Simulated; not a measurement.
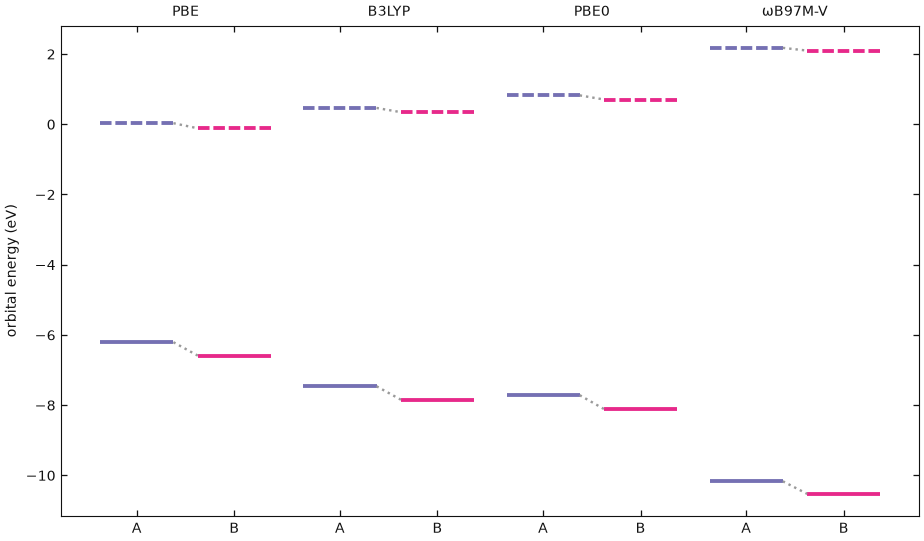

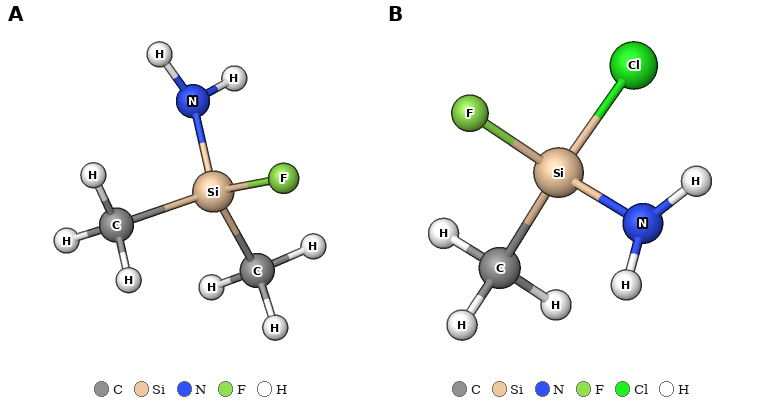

One change: A, C₂H₈FNSi (SMILES C[Si](C)(N)F), becomes B, CH₅ClFNSi (SMILES C[Si@](N)(F)Cl). CH₃ on Si is replaced by Cl. HOMO (solid) and LUMO (dashed) computed in def2-TZVPP at PBE0-D4/def2-TZVP geometries, both minima by their frequencies, gas phase. Empty levels above zero depend strongly on the basis.

Question: What does the change do to HOMO and LUMO?

Answer: PBE: the HOMO falls by 0.38 eV, the LUMO falls by 0.15 eV, and the separation goes from 6.24 to 6.48 eV. B3LYP: the HOMO falls by 0.38 eV, the LUMO falls by 0.12 eV, and the separation goes from 7.93 to 8.19 eV. PBE0: the HOMO falls by 0.40 eV, the LUMO falls by 0.12 eV, and the separation goes from 8.54 to 8.82 eV. ωB97M-V: the HOMO falls by 0.36 eV, the LUMO falls by 0.08 eV, and the separation goes from 12.35 to 12.63 eV.

Question: Do the functionals agree on the effect?

Answer: They agree on the direction for both levels; the HOMO shift lies between −0.40 and −0.36 eV and the LUMO shift between −0.15 and −0.08 eV, while the separations themselves differ by up to 6.2 eV between functionals.
